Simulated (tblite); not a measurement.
**C7H4N3: geometry relaxation**

The run: geometry relaxation of C7H4N3, multiplicity 2, SMILES N#CC1=CC(C#N)=NC[CH]1. Method and program: GFN2-xTB geometry optimisation, gas phase (tblite 0.8.0).

It belongs to a series of runs on one base structure; here: H added to aryl C.

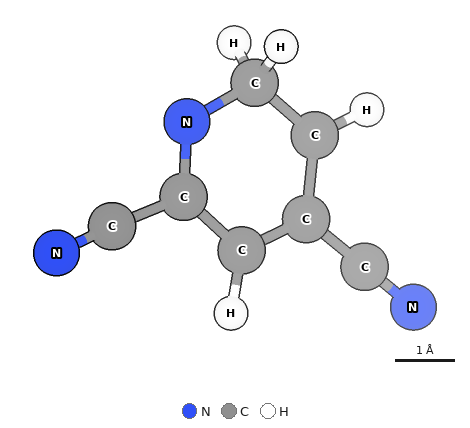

**Figure 1.** The structure as given in the input (ball-and-stick view, seen at a tilt). Bond lengths as drawn: C–C 1.34 to 1.48 Å, C–H 1.09 to 1.10 Å and C–N 1.16 to 1.46 Å.

Key numbers

```tsv
quantity	value
outcome	converged
total energy	−697.5759 eV
hardware	1 CPU thread, shared host
peak memory	0.18 GiB
```

Input file
```
{"job": {"kind": "relax", "xc": "GFN2-xTB", "basis": "xTB"}, "charge": 0, "multiplicity": 2}
N      3.394600    -1.647000     0.063300
C      2.355400    -1.098800     0.036300
C      1.101600    -0.453800     0.026400
C     -0.034400    -1.158900    -0.062300
C     -1.298800    -0.414200    -0.064900
C     -2.575500    -1.106000    -0.156700
N     -3.559100    -1.709000    -0.224300
N     -1.441400     0.865100    -0.018800
C     -0.257300     1.707600     0.063100
C      1.033500     0.984900     0.087600
H     -0.065900    -2.250300    -0.103700
H     -0.342100     2.319400     0.969300
H     -0.272100     2.400400    -0.780400
H      1.960800     1.560300     0.142800
```

The first line tells a small driver script what to run in tblite; the rest is the geometry in Å.

Command:
```bash
OMP_NUM_THREADS=1 python <driver script> task.json out
```

What the program printed
```
step      E/eV     max force
  0    -697.22092    3.853
  1    -697.05508   13.041
  2    -697.44888    2.723
  3    -697.52602    1.480
  4    -697.53856    2.242
  5    -697.55222    0.883
  6    -697.56329    0.234
  7    -697.56649    0.143
  8    -697.56943    0.127
  9    -697.57001    0.071
 10    -697.57074    0.077
 11    -697.57121    0.087
 12    -697.57155    0.068
 13    -697.57187    0.063
 14    -697.57234    0.071
 15    -697.57294    0.092
 16    -697.57355    0.082
 17    -697.57410    0.068
 18    -697.57460    0.074
 19    -697.57501    0.071
 20    -697.57528    0.042
 21    -697.57542    0.028
 22    -697.57551    0.024
 23    -697.57557    0.028
 24    -697.57561    0.022
 25    -697.57564    0.016
 26    -697.57565    0.015
 27    -697.57567    0.018
 28    -697.57569    0.022
 29    -697.57572    0.018
 30    -697.57575    0.019
 31    -697.57577    0.018
 32    -697.57579    0.020
 33    -697.57582    0.021
 34    -697.57584    0.014
 35    -697.57585    0.011
 36    -697.57586    0.007
```

Trajectory as extended XYZ (Å, eV, eV/Å), 15 of the 37 frames kept, from step=0 to step=36
```
14
Properties=species:S:1:pos:R:3:forces:R:3 step=0 energy=-697.22092
N     3.3946   -1.6470    0.0633   -3.1100   1.6430  -0.1090
C     2.3554   -1.0988    0.0363    3.3440  -1.6100   0.1660
C     1.1016   -0.4538    0.0264    1.5500   3.5250   0.1420
C    -0.0344   -1.1589   -0.0623   -3.4830  -1.2210  -0.0810
C    -1.2988   -0.4142   -0.0649   -0.1820  -0.5070  -0.1560
C    -2.5755   -1.1060   -0.1567   -0.2590  -0.9100  -0.0010
N    -3.5591   -1.7090   -0.2243    1.2890   0.8940   0.0810
N    -1.4414    0.8651   -0.0188    0.9260   0.3930   0.0660
C    -0.2573    1.7076    0.0631   -0.3030  -1.0130   0.0980
C     1.0335    0.9849    0.0876    0.9240  -1.7970  -0.0840
H    -0.0659   -2.2503   -0.1037    0.0130   0.4500  -0.0120
H    -0.3421    2.3194    0.9693   -0.1530   0.1630   0.0650
H    -0.2721    2.4004   -0.7804   -0.1460   0.2280  -0.1670
H     1.9608    1.5603    0.1428   -0.4110  -0.2370  -0.0090
14
Properties=species:S:1:pos:R:3:forces:R:3 step=3 energy=-697.52602
N     3.3807   -1.6413    0.0619   -0.7470   0.3870  -0.0350
C     2.3668   -1.0967    0.0394    0.4670  -0.1820   0.0600
C     1.1121   -0.4197    0.0257    0.0010   0.9910  -0.0040
C    -0.0848   -1.1553   -0.0607   -0.3150  -0.3960   0.0320
C    -1.3065   -0.4263   -0.0692    0.0260   0.2570  -0.0390
C    -2.5570   -1.1149   -0.1550   -1.0400  -0.9800  -0.0730
N    -3.5507   -1.7011   -0.2239    1.2590   0.7740   0.0860
N    -1.4212    0.8704   -0.0173    0.1980  -0.0870   0.0100
C    -0.2546    1.6836    0.0647    0.1290  -0.1500   0.0180
C     1.0512    0.9705    0.0865    0.1020  -1.0120  -0.0680
H    -0.0671   -2.2466   -0.1044   -0.0880   0.4730   0.0010
H    -0.3454    2.3205    0.9676   -0.0480  -0.0600  -0.1210
H    -0.2755    2.4016   -0.7801   -0.0560  -0.0880   0.1150
H     1.9513    1.5550    0.1428    0.1110   0.0760   0.0200
14
Properties=species:S:1:pos:R:3:forces:R:3 step=5 energy=-697.55222
N     3.3709   -1.6367    0.0611    0.3340  -0.2120  -0.0060
C     2.3673   -1.0941    0.0409   -0.7390   0.4830   0.0160
C     1.1117   -0.4012    0.0250   -0.0950  -0.8620  -0.0650
C    -0.0947   -1.1602   -0.0595    0.1260   0.4040   0.0520
C    -1.3084   -0.4236   -0.0708    0.1250  -0.1330  -0.0230
C    -2.5527   -1.1236   -0.1547   -0.2790  -0.3430  -0.0240
N    -3.5443   -1.6963   -0.2236    0.3800   0.2020   0.0260
N    -1.4150    0.8690   -0.0169    0.0190   0.1530   0.0080
C    -0.2500    1.6774    0.0652    0.1610  -0.1260   0.0010
C     1.0554    0.9513    0.0849    0.0850   0.7340   0.0160
H    -0.0696   -2.2358   -0.1045   -0.0720   0.0190  -0.0090
H    -0.3467    2.3186    0.9641    0.0090  -0.0970  -0.0920
H    -0.2770    2.3988   -0.7767    0.0000  -0.1250   0.0970
H     1.9525    1.5557    0.1433   -0.0550  -0.0970   0.0030
14
Properties=species:S:1:pos:R:3:forces:R:3 step=8 energy=-697.56943
N     3.3610   -1.6327    0.0600   -0.0610   0.0370  -0.0030
C     2.3557   -1.0846    0.0428    0.0070  -0.0420  -0.0020
C     1.1058   -0.4088    0.0229   -0.0020   0.1000   0.0130
C    -0.0948   -1.1512   -0.0569   -0.0110  -0.0080  -0.0060
C    -1.3068   -0.4232   -0.0723   -0.0140   0.0160   0.0070
C    -2.5450   -1.1343   -0.1547    0.1220   0.0350   0.0000
N    -3.5388   -1.6947   -0.2232   -0.0680  -0.1010  -0.0040
N    -1.4120    0.8706   -0.0168   -0.0300  -0.0020  -0.0050
C    -0.2419    1.6706    0.0656   -0.0290   0.0150  -0.0010
C     1.0604    0.9571    0.0838    0.0100   0.0140  -0.0040
H    -0.0758   -2.2271   -0.1049   -0.0560  -0.0050  -0.0020
H    -0.3464    2.3128    0.9586    0.0270  -0.0250   0.0240
H    -0.2773    2.3914   -0.7711    0.0230  -0.0230  -0.0230
H     1.9555    1.5535    0.1440    0.0820  -0.0120   0.0050
14
Properties=species:S:1:pos:R:3:forces:R:3 step=10 energy=-697.57074
N     3.3565   -1.6305    0.0596    0.0180  -0.0140   0.0000
C     2.3513   -1.0835    0.0431   -0.0150  -0.0090  -0.0050
C     1.1042   -0.4049    0.0231    0.0010  -0.0180   0.0080
C    -0.0957   -1.1493   -0.0566   -0.0010   0.0140  -0.0070
C    -1.3070   -0.4222   -0.0723   -0.0080   0.0000   0.0050
C    -2.5410   -1.1379   -0.1550   -0.0660  -0.0190  -0.0080
N    -3.5365   -1.6978   -0.2230    0.0650  -0.0420   0.0030
N    -1.4128    0.8713   -0.0170   -0.0160   0.0140  -0.0010
C    -0.2415    1.6696    0.0657   -0.0160   0.0310  -0.0030
C     1.0624    0.9592    0.0834    0.0020   0.0540   0.0060
H    -0.0808   -2.2250   -0.1052   -0.0280  -0.0110   0.0000
H    -0.3448    2.3100    0.9588    0.0170   0.0030   0.0410
H    -0.2761    2.3883   -0.7713    0.0140   0.0130  -0.0410
H     1.9611    1.5522    0.1445    0.0330  -0.0150   0.0010
14
Properties=species:S:1:pos:R:3:forces:R:3 step=13 energy=-697.57187
N     3.3542   -1.6300    0.0593   -0.0020  -0.0130  -0.0020
C     2.3480   -1.0846    0.0429    0.0120   0.0100   0.0030
C     1.1029   -0.4019    0.0243   -0.0100  -0.0210  -0.0050
C    -0.0969   -1.1470   -0.0572   -0.0210   0.0100   0.0040
C    -1.3088   -0.4205   -0.0719   -0.0150   0.0250  -0.0070
C    -2.5412   -1.1399   -0.1557    0.0010   0.0140   0.0050
N    -3.5313   -1.7085   -0.2228    0.0160  -0.0610  -0.0030
N    -1.4147    0.8733   -0.0172    0.0280   0.0220   0.0040
C    -0.2425    1.6730    0.0654    0.0340   0.0050   0.0010
C     1.0638    0.9636    0.0836   -0.0020  -0.0450   0.0020
H    -0.0876   -2.2239   -0.1053    0.0030   0.0270   0.0010
H    -0.3417    2.3085    0.9633   -0.0050   0.0170  -0.0130
H    -0.2736    2.3879   -0.7758   -0.0070   0.0190   0.0120
H     1.9686    1.5496    0.1450   -0.0320  -0.0080  -0.0010
14
Properties=species:S:1:pos:R:3:forces:R:3 step=15 energy=-697.57294
N     3.3522   -1.6315    0.0588   -0.0290   0.0080  -0.0030
C     2.3464   -1.0848    0.0428    0.0170  -0.0200   0.0060
C     1.1007   -0.4025    0.0249   -0.0040   0.0310  -0.0080
C    -0.1010   -1.1435   -0.0574   -0.0190  -0.0100   0.0060
C    -1.3124   -0.4159   -0.0723   -0.0100   0.0420  -0.0040
C    -2.5432   -1.1405   -0.1561    0.0810   0.0420   0.0100
N    -3.5225   -1.7270   -0.2228   -0.0180  -0.0580  -0.0050
N    -1.4135    0.8782   -0.0170    0.0010   0.0260  -0.0010
C    -0.2398    1.6774    0.0652    0.0160  -0.0260   0.0040
C     1.0650    0.9639    0.0844   -0.0110  -0.0600  -0.0090
H    -0.0943   -2.2198   -0.1053    0.0050   0.0040  -0.0010
H    -0.3389    2.3095    0.9670    0.0020   0.0160  -0.0670
H    -0.2718    2.3903   -0.7796    0.0030   0.0030   0.0720
H     1.9724    1.5457    0.1453   -0.0340   0.0020   0.0010
14
Properties=species:S:1:pos:R:3:forces:R:3 step=18 energy=-697.57460
N     3.3468   -1.6340    0.0576    0.0090  -0.0060   0.0020
C     2.3421   -1.0860    0.0435   -0.0330  -0.0350  -0.0050
C     1.0964   -0.4038    0.0246    0.0020  -0.0140   0.0000
C    -0.1095   -1.1376   -0.0569    0.0110  -0.0070  -0.0040
C    -1.3184   -0.4046   -0.0733    0.0170  -0.0110   0.0090
C    -2.5423   -1.1409   -0.1559   -0.0070  -0.0160  -0.0030
N    -3.5030   -1.7591   -0.2229    0.0680   0.0280   0.0040
N    -1.4123    0.8892   -0.0170   -0.0500  -0.0050  -0.0080
C    -0.2338    1.6802    0.0653   -0.0450  -0.0100   0.0010
C     1.0661    0.9608    0.0844   -0.0120   0.0370  -0.0070
H    -0.1049   -2.2130   -0.1054   -0.0120  -0.0300  -0.0010
H    -0.3339    2.3136    0.9644    0.0210   0.0310  -0.0160
H    -0.2679    2.3948   -0.7764    0.0320   0.0200   0.0260
H     1.9740    1.5399    0.1458    0.0000   0.0170   0.0020
14
Properties=species:S:1:pos:R:3:forces:R:3 step=21 energy=-697.57542
N     3.3446   -1.6356    0.0573   -0.0080  -0.0120   0.0020
C     2.3380   -1.0909    0.0432   -0.0060  -0.0010  -0.0050
C     1.0946   -0.4043    0.0244   -0.0040  -0.0060  -0.0020
C    -0.1122   -1.1364   -0.0571    0.0060  -0.0010   0.0000
C    -1.3196   -0.4002   -0.0728    0.0100  -0.0130   0.0010
C    -2.5392   -1.1408   -0.1558    0.0030  -0.0260  -0.0010
N    -3.4905   -1.7727   -0.2228    0.0070   0.0070   0.0000
N    -1.4163    0.8935   -0.0177    0.0180  -0.0080   0.0030
C    -0.2354    1.6811    0.0655    0.0050   0.0180   0.0000
C     1.0648    0.9610    0.0837   -0.0070  -0.0030   0.0040
H    -0.1108   -2.2127   -0.1056   -0.0110   0.0070   0.0000
H    -0.3296    2.3190    0.9615   -0.0010   0.0110   0.0200
H    -0.2629    2.3993   -0.7722    0.0090   0.0160  -0.0210
H     1.9738    1.5393    0.1462   -0.0200   0.0100  -0.0020
14
Properties=species:S:1:pos:R:3:forces:R:3 step=23 energy=-697.57557
N     3.3433   -1.6368    0.0573   -0.0160  -0.0110   0.0000
C     2.3366   -1.0922    0.0428    0.0080   0.0040  -0.0020
C     1.0939   -0.4046    0.0244    0.0000   0.0140  -0.0030
C    -0.1127   -1.1360   -0.0572    0.0010  -0.0040   0.0020
C    -1.3196   -0.3996   -0.0726    0.0010   0.0060  -0.0010
C    -2.5380   -1.1422   -0.1558    0.0280   0.0000   0.0030
N    -3.4869   -1.7773   -0.2228   -0.0220  -0.0110  -0.0020
N    -1.4162    0.8943   -0.0177    0.0150   0.0050   0.0020
C    -0.2355    1.6829    0.0656    0.0110   0.0050   0.0010
C     1.0641    0.9611    0.0838   -0.0040  -0.0090   0.0030
H    -0.1136   -2.2121   -0.1056   -0.0030  -0.0020   0.0000
H    -0.3284    2.3210    0.9626   -0.0060  -0.0030  -0.0030
H    -0.2609    2.4015   -0.7730    0.0000  -0.0020   0.0010
H     1.9730    1.5395    0.1462   -0.0140   0.0080  -0.0010
14
Properties=species:S:1:pos:R:3:forces:R:3 step=26 energy=-697.57565
N     3.3418   -1.6388    0.0573   -0.0040  -0.0140   0.0000
C     2.3363   -1.0921    0.0424    0.0020   0.0040  -0.0010
C     1.0938   -0.4043    0.0240    0.0030   0.0000   0.0000
C    -0.1125   -1.1362   -0.0571    0.0020   0.0020  -0.0010
C    -1.3188   -0.3994   -0.0725    0.0000   0.0000   0.0010
C    -2.5363   -1.1437   -0.1556   -0.0070   0.0030   0.0000
N    -3.4862   -1.7777   -0.2228    0.0080   0.0010   0.0000
N    -1.4152    0.8946   -0.0175   -0.0080   0.0000  -0.0010
C    -0.2350    1.6836    0.0657   -0.0050  -0.0030   0.0000
C     1.0635    0.9610    0.0841    0.0030   0.0080   0.0010
H    -0.1144   -2.2123   -0.1057    0.0030  -0.0020   0.0000
H    -0.3286    2.3217    0.9625   -0.0030  -0.0020  -0.0010
H    -0.2601    2.4022   -0.7730   -0.0010  -0.0030   0.0010
H     1.9711    1.5408    0.1461    0.0050   0.0070   0.0000
14
Properties=species:S:1:pos:R:3:forces:R:3 step=28 energy=-697.57569
N     3.3405   -1.6413    0.0574    0.0000  -0.0110  -0.0010
C     2.3366   -1.0916    0.0421   -0.0030  -0.0030   0.0000
C     1.0943   -0.4036    0.0238    0.0020  -0.0050   0.0010
C    -0.1119   -1.1364   -0.0571    0.0030   0.0080  -0.0010
C    -1.3184   -0.3994   -0.0724    0.0000  -0.0060   0.0010
C    -2.5356   -1.1438   -0.1554   -0.0220  -0.0040  -0.0020
N    -3.4860   -1.7772   -0.2229    0.0200   0.0070   0.0010
N    -1.4154    0.8946   -0.0176   -0.0030  -0.0070  -0.0010
C    -0.2352    1.6835    0.0658   -0.0040  -0.0010   0.0000
C     1.0634    0.9616    0.0843    0.0030   0.0050   0.0000
H    -0.1142   -2.2128   -0.1056    0.0060   0.0110   0.0010
H    -0.3292    2.3217    0.9623   -0.0030   0.0020   0.0050
H    -0.2600    2.4019   -0.7728   -0.0030   0.0010  -0.0050
H     1.9705    1.5424    0.1460    0.0050   0.0020   0.0010
14
Properties=species:S:1:pos:R:3:forces:R:3 step=31 energy=-697.57577
N     3.3367   -1.6483    0.0572   -0.0030   0.0010  -0.0020
C     2.3366   -1.0917    0.0415   -0.0070  -0.0160   0.0020
C     1.0950   -0.4022    0.0236    0.0010   0.0070   0.0010
C    -0.1113   -1.1350   -0.0572    0.0020   0.0060   0.0010
C    -1.3182   -0.3987   -0.0722    0.0000   0.0010  -0.0010
C    -2.5351   -1.1439   -0.1551    0.0100  -0.0010  -0.0010
N    -3.4826   -1.7811   -0.2229   -0.0100  -0.0050   0.0000
N    -1.4159    0.8951   -0.0177    0.0060   0.0000   0.0010
C    -0.2358    1.6842    0.0659    0.0030   0.0020   0.0000
C     1.0638    0.9632    0.0847   -0.0020  -0.0030  -0.0020
H    -0.1144   -2.2114   -0.1055    0.0110   0.0110   0.0000
H    -0.3303    2.3222    0.9627   -0.0020   0.0020  -0.0020
H    -0.2597    2.4021   -0.7732   -0.0070   0.0020   0.0010
H     1.9704    1.5451    0.1461   -0.0030  -0.0050   0.0010
14
Properties=species:S:1:pos:R:3:forces:R:3 step=33 energy=-697.57582
N     3.3343   -1.6527    0.0569   -0.0030   0.0010  -0.0020
C     2.3358   -1.0932    0.0413   -0.0040  -0.0090   0.0020
C     1.0956   -0.4012    0.0235    0.0000   0.0060   0.0020
C    -0.1108   -1.1335   -0.0571   -0.0020  -0.0030   0.0010
C    -1.3181   -0.3984   -0.0721   -0.0010   0.0070  -0.0020
C    -2.5346   -1.1442   -0.1551    0.0210   0.0000   0.0000
N    -3.4807   -1.7835   -0.2229   -0.0180  -0.0070   0.0000
N    -1.4158    0.8953   -0.0178   -0.0010   0.0080   0.0020
C    -0.2359    1.6847    0.0660    0.0020   0.0030  -0.0010
C     1.0640    0.9641    0.0847    0.0000   0.0010  -0.0010
H    -0.1133   -2.2095   -0.1054    0.0100  -0.0070   0.0000
H    -0.3312    2.3228    0.9628    0.0000   0.0000  -0.0050
H    -0.2602    2.4024   -0.7733   -0.0060   0.0020   0.0040
H     1.9702    1.5463    0.1463    0.0010  -0.0020   0.0010
14
Properties=species:S:1:pos:R:3:forces:R:3 step=36 energy=-697.57586
N     3.3324   -1.6561    0.0565   -0.0020  -0.0020  -0.0010
C     2.3350   -1.0947    0.0414    0.0000   0.0050   0.0020
C     1.0963   -0.4001    0.0236   -0.0030  -0.0030   0.0020
C    -0.1099   -1.1329   -0.0570   -0.0020  -0.0030   0.0000
C    -1.3176   -0.3985   -0.0722   -0.0010  -0.0010  -0.0010
C    -2.5335   -1.1451   -0.1552   -0.0050  -0.0040  -0.0010
N    -3.4811   -1.7825   -0.2228    0.0060   0.0030   0.0010
N    -1.4159    0.8952   -0.0178   -0.0020  -0.0010   0.0000
C    -0.2363    1.6849    0.0660    0.0000   0.0020  -0.0010
C     1.0641    0.9650    0.0847    0.0010   0.0010   0.0000
H    -0.1104   -2.2090   -0.1053    0.0030  -0.0040   0.0000
H    -0.3323    2.3230    0.9624    0.0030   0.0020   0.0010
H    -0.2615    2.4026   -0.7731   -0.0020   0.0040  -0.0020
H     1.9699    1.5478    0.1465    0.0040   0.0000   0.0010
```

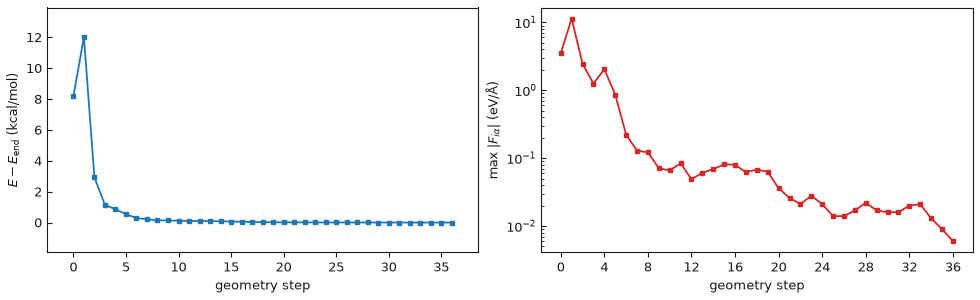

**Figure 2.** Progress of the relaxation, step by step (steps are counted from 0).

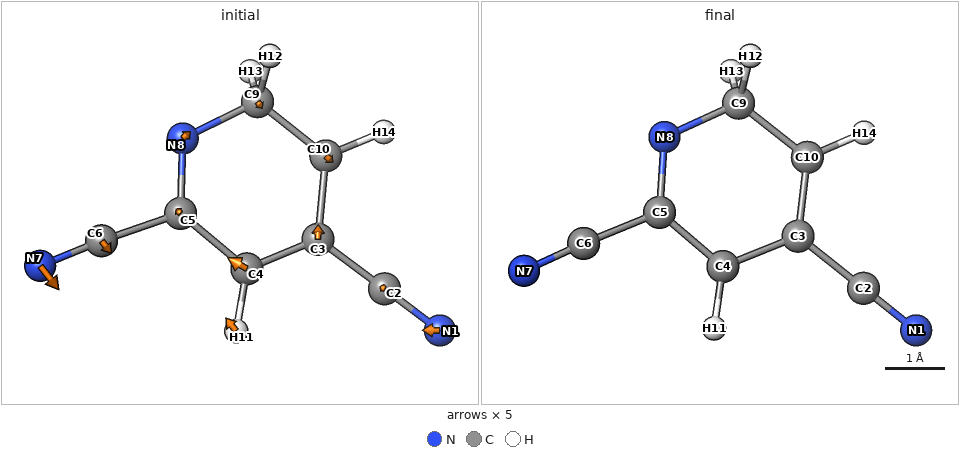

**Figure 3.** Before (left) and after (right) the relaxation, at one scale (ball-and-stick view, seen at a tilt). The orange arrows give the displacements, magnified 5 times. Over 36 geometry steps the energy falls by 8.19 kcal/mol. The largest force component goes from 3.5 to 0.006 eV/Å. The largest move after the best rigid fit is that of N7, 0.11 Å. Largest moves by element: N 0.11 Å, C 0.08 Å, H 0.06 Å. Among the contacts that change: C3–C10 1.442 → 1.367 Å, C3–C4 1.340 → 1.414 Å, C4–C5 1.467 → 1.414 Å, N8–C9 1.456 → 1.422 Å. Among the angles that change: C6–C5–N8 112.2° → 117.3°, C4–C5–C6 121.0° → 117.1°, H12–C9–H13 106.5° → 103.8°. (Atoms are counted from 1 in the order of the input.)

Timing: the GFN2-xTB geometry optimisation behind this (14 atoms in its input) needed 0.19 s on one thread of Arm Neoverse V2. The machine was shared with other jobs, which can slow a run.
